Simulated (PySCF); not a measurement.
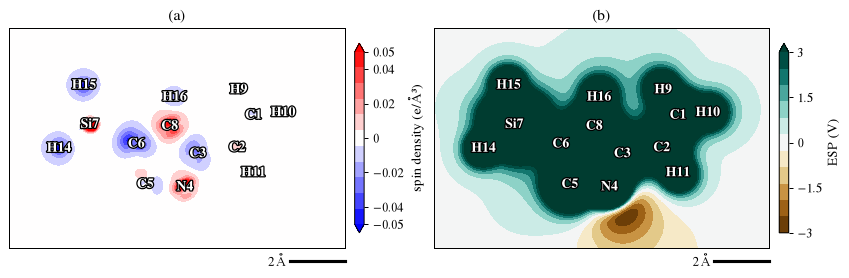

C6H8NSi (doublet). (a) spin density; (b) molecular electrostatic potential on the plane of atoms C3, N4 and C5.

Geometry: GFN2-xTB.

Level of theory: UKS B3LYP, pcH-1 on C H N Si, non-relativistic, mean-field spin-orbit, GIAO in PySCF.

```yaml
atoms:
  - { symbol: C, position_ang: [-3.0757, 0.2179, 0.1309] }
  - { symbol: C, position_ang: [-2.1710, -0.6862, 0.4863] }
  - { symbol: C, position_ang: [-0.7380, -0.5486, 0.3138] }
  - { symbol: N, position_ang: [0.0683, -1.4985, 0.7010] }
  - { symbol: C, position_ang: [1.4055, -1.0930, 0.4063] }
  - { symbol: C, position_ang: [1.3019, 0.2814, -0.2310] }
  - { symbol: Si, position_ang: [2.6981, 1.2754, -0.8033] }
  - { symbol: C, position_ang: [-0.0446, 0.5641, -0.2638] }
  - { symbol: H, position_ang: [-2.8053, 1.1545, -0.3273] }
  - { symbol: H, position_ang: [-4.1283, 0.0541, 0.2888] }
  - { symbol: H, position_ang: [-2.4711, -1.6186, 0.9447] }
  - { symbol: H, position_ang: [1.8689, -1.8271, -0.2613] }
  - { symbol: H, position_ang: [1.9950, -1.0838, 1.3289] }
  - { symbol: H, position_ang: [4.0561, 0.7914, -0.6390] }
  - { symbol: H, position_ang: [2.5310, 2.5677, -1.4386] }
  - { symbol: H, position_ang: [-0.4985, 1.4580, -0.6478] }
```

Describe what can be read from this map.

Atoms in the plane: C, N, Si and H.
The unpaired spin (1 electron) lies mostly on Si7 (about 0.7), C8 (about 0.2) and N4 (about 0.1), in electrons by Hirshfeld's partition.
Outside the dense part of the molecule the potential is most negative (−2.9 V) near N4.

Run time: the PySCF run behind this (16 atoms in its input) needed 1.8 min (wall time) on one thread of Arm Neoverse V1, with a peak memory of 0.96 GiB. The host was shared with other jobs, which can slow a run.
